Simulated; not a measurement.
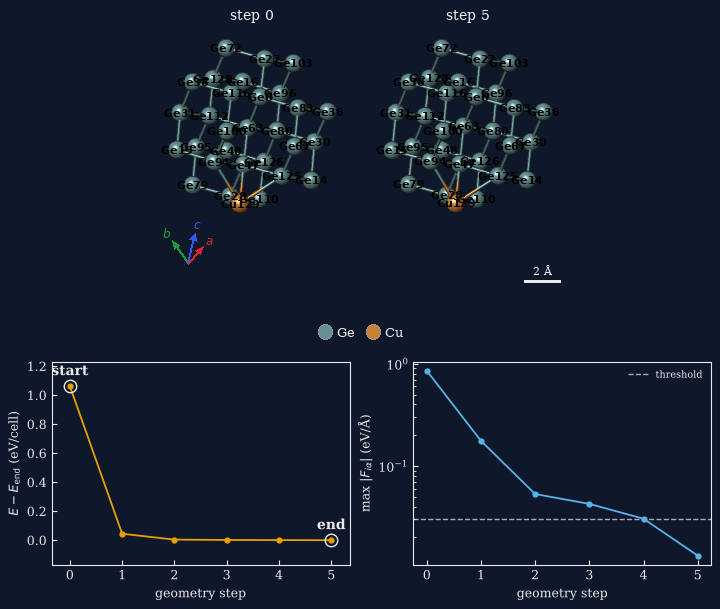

First and last geometry of a relaxation of a defect cell of composition Ge$_{128}$Cu (cell charge +1), with the history of the run. Style: ball-and-stick. Shown: the atoms within 5.0 Å of the atom that moves most (axes of the cell of the calculation), from a free direction.

The atoms of the start lie slightly off their symmetric places, so part of the fall in energy undoes that.

The calculation used DFT, PBEsol, PAW, plane waves. (plane-wave cutoff 420 eV; k-point mesh 1 × 1 × 1; mesh shifted by (0.25, 0.25, 0.25); collinear spin; atoms relaxed in a fixed cell; force threshold 0.03 eV/Å; at most 80 steps)

Question: What do the curves and the structures tell?

Answer: It converged. Ge63 moves most: 0.11 Å along [1 2 1]. By element the largest moves are Ge 0.11 Å, Cu 0.03 Å. The cell stays as it was. Among the contacts that change: Ge80–Ge126 2.523 → 2.454 Å, Ge95–Ge112 2.512 → 2.453 Å, Ge47–Ge63 2.416 → 2.474 Å, Ge112–Ge128 2.418 → 2.465 Å. Bond angles that change, for instance: Ge22–Ge6–Ge63 112.5° → 107.1°, Ge6–Ge63–Ge112 107.4° → 111.2°, Ge63–Ge112–Ge128 110.8° → 107.1°. The energy falls by 1.062 eV per cell of the calculation in 5 geometry steps. Largest force component: 0.85 eV/Å at the start, 0.013 eV/Å at the end. The program noted that the starting moments weren't kept. Cost: 54 s on 1 × NVIDIA GB300 Max-Q with 8 threads of Arm Neoverse-V2, peak memory 3.2 GiB.

Limits of the set-up: the cell is charged, on a uniform background, and energies carry no finite-size correction.
